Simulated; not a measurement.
# Relaxation around an N vacancy in AlN

An N vacancy in AlN, a crystal with space group F4̄3m: charge state +3, in a supercell of 63 atoms. The atoms were relaxed with r²SCAN.

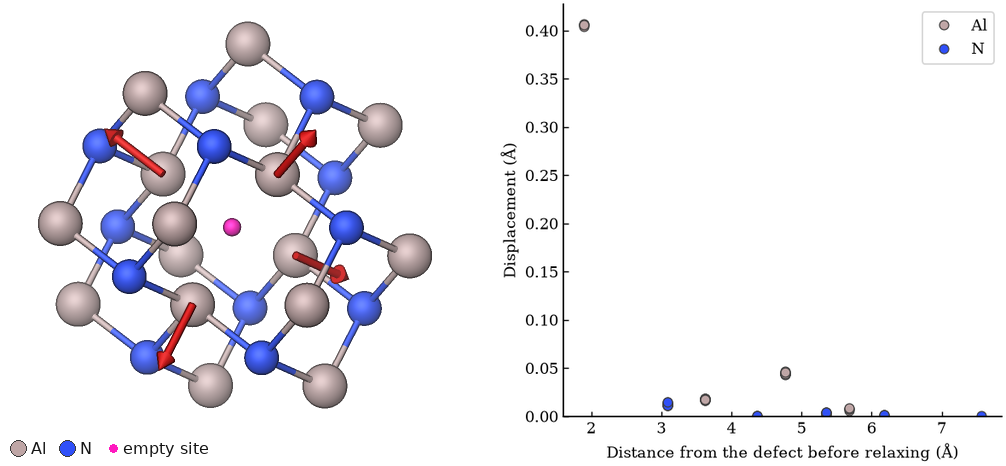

Left: the surroundings of the defect before relaxing, with arrows 4 times as long as the displacements. Right: how far each atom moves.

The nearest neighbours of the empty site are four Al. Their distance from it grows from 1.89 to 2.30 Å on average. The largest displacement is 0.41 Å; beyond 4.4 Å, half the shortest distance between a defect and its periodic image, no atom moves by more than 0.05 Å.

Measured cost: 59 s on 4 threads of Arm Neoverse V2, shared host (relaxation of atoms, r2SCAN, Al32N31, 63 atoms, charge +3, k-mesh 1×1×1, cutoff 500 eV).
